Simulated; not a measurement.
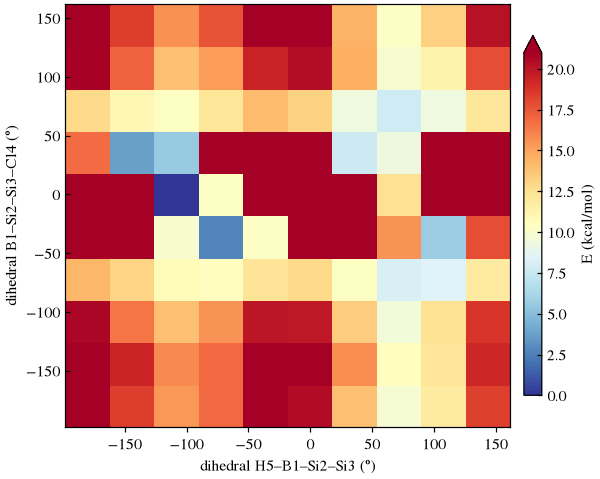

Energy landscape of BClH₆Si₂, SMILES B[SiH2][SiH2]Cl. 
- First axis: dihedral H5–B1–Si2–Si3. Second axis: dihedral B1–Si2–Si3–Cl4.
- Nothing is relaxed (all other coordinates rigid).
- The grid has 10 × 10 points.
- All energies are given in kcal/mol relative to the lowest grid point.
- Energies and slopes of some neighbouring points disagree (a jump in structure or state, or too coarse a mesh).
- All numbers below come from RKS PBE0-D4/def2-SVP.

Drawn: one coloured cell a grid point, one colour for all values above the top of the scale. 

Summarise what can be read from the map.

The lowest grid point is at dihedral H5–B1–Si2–Si3 = −108°, dihedral B1–Si2–Si3–Cl4 = 0°. Some other grid points that lie below all their computed neighbours, which need not make them true minima: dihedral H5–B1–Si2–Si3 = 108°, dihedral B1–Si2–Si3–Cl4 = −36° (5.7 kcal/mol higher); dihedral H5–B1–Si2–Si3 = 36°, dihedral B1–Si2–Si3–Cl4 = 36° (7.6 kcal/mol higher); dihedral H5–B1–Si2–Si3 = 72°, dihedral B1–Si2–Si3–Cl4 = −180° (9.8 kcal/mol higher). The highest grid point, dihedral H5–B1–Si2–Si3 = 0°, dihedral B1–Si2–Si3–Cl4 = 0°, lies 119.6 kcal/mol above the lowest.

The input of one point:

```yaml
crystal:
  periodic: [false, false, false]
  atoms:
    - { symbol: B, position_ang: [-1.294763, 0.905599, -0.209166] }
    - { symbol: Si, position_ang: [0.684124, 0.737889, -0.651699] }
    - { symbol: Si, position_ang: [0.803196, -1.107252, 0.773133] }
    - { symbol: Cl, position_ang: [-1.298875, -0.922148, 1.237711] }
    - { symbol: H, position_ang: [-2.104557, 0.603188, -1.052349] }
    - { symbol: H, position_ang: [-1.627555, 1.664881, 0.668832] }
    - { symbol: H, position_ang: [1.607304, 1.819562, -0.186582] }
    - { symbol: H, position_ang: [1.066551, 0.347549, -2.044563] }
    - { symbol: H, position_ang: [0.97444, -2.486579, 0.230598] }
    - { symbol: H, position_ang: [1.512787, -1.017718, 2.082594] }
basis:
  gaussian: { orbitals: def2-SVP }
hamiltonian:
  xc: pbe0
  dispersion: d4
output:
  forces: true
```

The whole map (100 points run) took 10 min on 1 thread of Arm Neoverse V2 (shared host).
